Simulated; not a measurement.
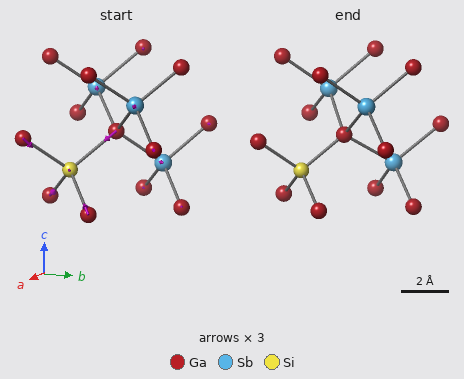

The structure of a defect cell of composition Ga32Sb31Si (cell charge +1) before (left) and after (right) a relaxation, at one scale. The purple arrows give the displacements, 3 times their true length.

Style: ball-and-stick. Shown: the atoms within 5.0 Å of the atom that moves most (axes of the cell of the calculation (origin shifted)), slightly off an axis.

Method: DFT, PBEsol, PAW, plane waves. (plane-wave cutoff 420 eV; k-point mesh 1 × 1 × 1; mesh shifted by (0.25, 0.25, 0.25); no spin polarisation; atoms relaxed in a fixed cell; force threshold 0.03 eV/Å; at most 80 steps)

### Summarise the run.

The largest move is that of a Ga atom, 0.24 Å along [1 −1 −1]. By element the largest moves are Ga 0.24 Å, Sb 0.08 Å, Si 0.04 Å. The cell doesn't change. Some distances before and after: Ga–Si 2.673 → 2.418 Å, Ga–Si 2.654 → 2.432 Å, Ga–Sb 2.608 → 2.661 Å, Ga–Sb 2.643 → 2.681 Å. Bond angles that change, for instance: Sb–Ga–Sb 111.9° → 105.3°, Ga–Sb–Ga 108.1° → 114.0°, Ga–Sb–Ga 109.5° → 114.9°. After 3 geometry steps the energy has fallen by 0.938 eV per cell of the calculation. The largest force component goes from 1.1 to 0.015 eV/Å. Cost: 9.7 s on 1 × NVIDIA GB300 Max-Q with 8 threads of Arm Neoverse-V2, peak memory 2.4 GiB.

Limits of the set-up: the cell is charged, on a uniform background, and energies carry no finite-size correction.
